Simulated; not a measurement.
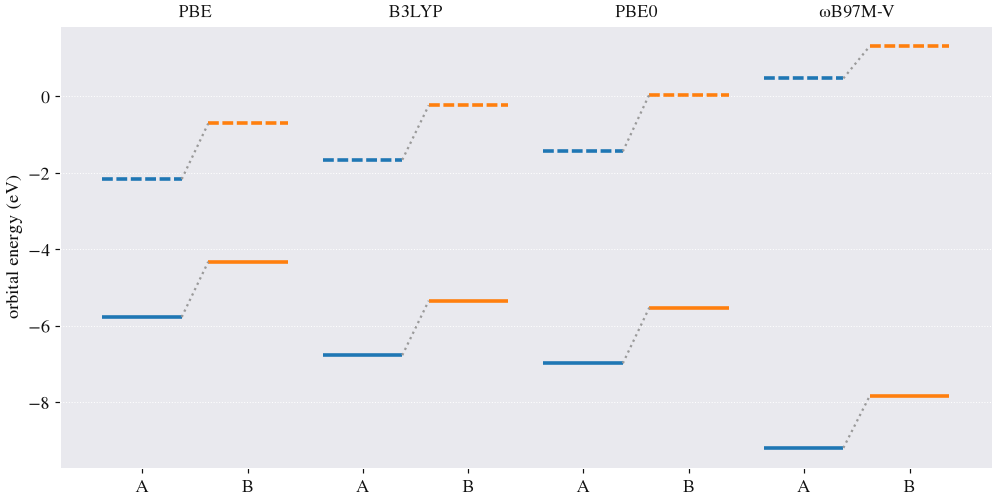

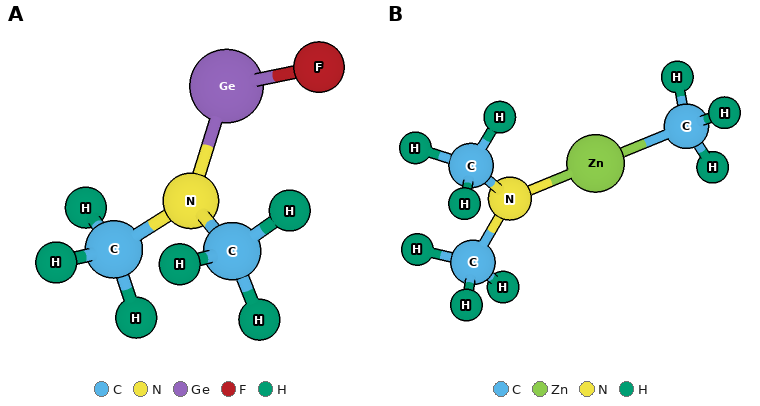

One change: A, C₂H₆FGeN (SMILES C[N](C)[Ge][F]), becomes B, C₃H₉NZn (SMILES [CH3][Zn][N](C)C). GeF (bound through Ge) on N is replaced by CH₃Zn (bound through Zn). HOMO (solid) and LUMO (dashed) computed in def2-TZVPP at PBE0-D4/def2-TZVP geometries, both minima by their frequencies, gas phase. Empty levels above zero depend strongly on the basis.

What does the change do to HOMO and LUMO?

PBE: the HOMO rises by 1.45 eV, the LUMO rises by 1.46 eV, and the separation goes from 3.61 to 3.62 eV. B3LYP: the HOMO rises by 1.43 eV, the LUMO rises by 1.43 eV, and the separation goes from 5.11 to 5.11 eV. PBE0: the HOMO rises by 1.46 eV, the LUMO rises by 1.49 eV, and the separation goes from 5.55 to 5.58 eV. ωB97M-V: the HOMO rises by 1.37 eV, the LUMO rises by 0.85 eV, and the separation goes from 9.67 to 9.15 eV.

Do the functionals agree on the effect?

They agree on the direction for both levels; the HOMO shift lies between 1.37 and 1.46 eV and the LUMO shift between 0.85 and 1.49 eV, while the separations themselves differ by up to 6.1 eV between functionals.

Known limits of this run: one conformer of each flexible molecule.
